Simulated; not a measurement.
# Sc3Cu: from a guess to a relaxed structure

Aim: relax a trial structure of Sc3Cu and see where it ends.

Computed with an electronic-structure code (DFT PBE, scalar-relativistic, plane waves, PAW, unless a step's input says otherwise).

### 1 The system as given

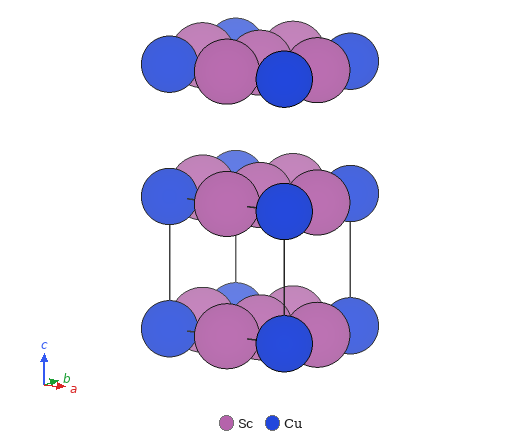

Start, viewed slightly off an axis; scandium pink, copper blue. 1×1×2 cells are drawn. Atoms on the faces are drawn again on the opposite ones.

As a file:

```cif
data_structure
_symmetry_space_group_name_H-M 'P 1'
_symmetry_Int_Tables_number 1
_cell_length_a 4.7657
_cell_length_b 4.7657
_cell_length_c 3.4635
_cell_angle_alpha 90.000
_cell_angle_beta 90.000
_cell_angle_gamma 120.000
_cell_volume 68.12
loop_
_atom_site_label
_atom_site_type_symbol
_atom_site_fract_x
_atom_site_fract_y
_atom_site_fract_z
_atom_site_occupancy
Sc1 Sc 0.50000 0.00000 0.00000 1
Sc2 Sc 0.00000 0.50000 0.00000 1
Sc3 Sc 0.50000 0.50000 0.00000 1
Cu1 Cu 0.00000 0.00000 0.00000 1
```

A structure generator made this guess: random cell by space group and Wyckoff sites (P6/mmm, No. 191). Lengths come from tabulated atomic sizes and are only a guess.

### 2 Probe: one point on a coarse mesh

Contents of input.yaml:

```yaml
crystal:
  lattice:
    - [4.76571439, 0.0, 0.0]
    - [-2.3828572, 4.12722973, 0.0]
    - [0.0, 0.0, 3.46348679]
  atoms:
    - { symbol: Sc, position: [0.5, 0.0, 0.0] }
    - { symbol: Sc, position: [0.0, 0.5, 0.0] }
    - { symbol: Sc, position: [0.5, 0.5, 0.0] }
    - { symbol: Cu, position: [0.0, 0.0, 0.0] }
basis:
  ecutwfc: 420
kpoints:
  mp_grid: { grid: [6, 6, 6] }
hamiltonian:
  xc: pbe
scf:
  occupations: { method: gaussian, width: 0.1 }
  lower_state_search: "off"
output:
  forces: true
  stress: true
  eigenvalues: true
```

On the command line:

```sh
dft run input.yaml --threads 1 --pin off --max-ram 2560MiB --backend cpu --events-out ev --progress --plain --runs-dir out
```

Output (excerpt; [...] marks lines left out):

```text
Warning: RAYON_NUM_THREADS=1 ignored (pool sized by the plan → 1); use --threads N
[...]
Pseudopotentials: kind: paw
Pseudopotential: Sc, paw, valence charge 11, recommended cutoff 420 eV (normal), Sc.paw
Pseudopotential: Cu, paw, valence charge 19, recommended cutoff 420 eV (normal), Cu.paw
Functional definition: PBE
[...]
Crystal: 4 atoms, lattice volume = 68.124 Å³
Basis set: ecut = 420 eV, 1289 PW (Γ), exchange–correlation on 64×64×48 points (8 copies of the dense FFT grid, shifted against one another)
Bands: 32, of which v1, the nominal top of the filled ones, is band 26 counted from 1 (25 counted from 0)
Symmetry: 24 space group operations
Space group: P6/mmm (ITA 191), of the structure as read, at distance tolerance 4.1e-5 Å
[...]
SCF converged after 9 iterations
Free energy (F): -13024.720857 eV
[...]
E sigma→0 (E₀):  -13024.701572 eV
Entropy (-TS):   -0.038571 eV (-9.643 meV/atom)
Fermi energy:    13.068845 eV
[...]
--- Forces (eV/Å), atoms counted from 1 ---
  atom   1  Sc    -0.00000000     0.00000000     0.00000000
  atom   2  Sc     0.00000000     0.00000000     0.00000000
  atom   3  Sc     0.00000000     0.00000000     0.00000000
  atom   4  Cu     0.00000000     0.00000000     0.00000000
[...]
--- Stress (GPa, compression-positive) ---
       65.683875       0.000000       0.000000
        0.000000      65.683875       0.000000
        0.000000       0.000000     -11.529612
  P = ⅓ Tr σ = 39.9460 GPa (399.460 kbar)
--- Band table (eV; the first three rows and the last of 28) ---
[...]
```

It took 6.9 s on 1 thread of Intel Xeon at 2.70GHz, shared host; peak memory 0.39 GiB.

From the probe: pressure 39.9 GPa, largest force 0.00 eV/Å, gap on this mesh none (metal). A cheap, loose relaxation comes first.

(Part 1 of 3 ends here.)
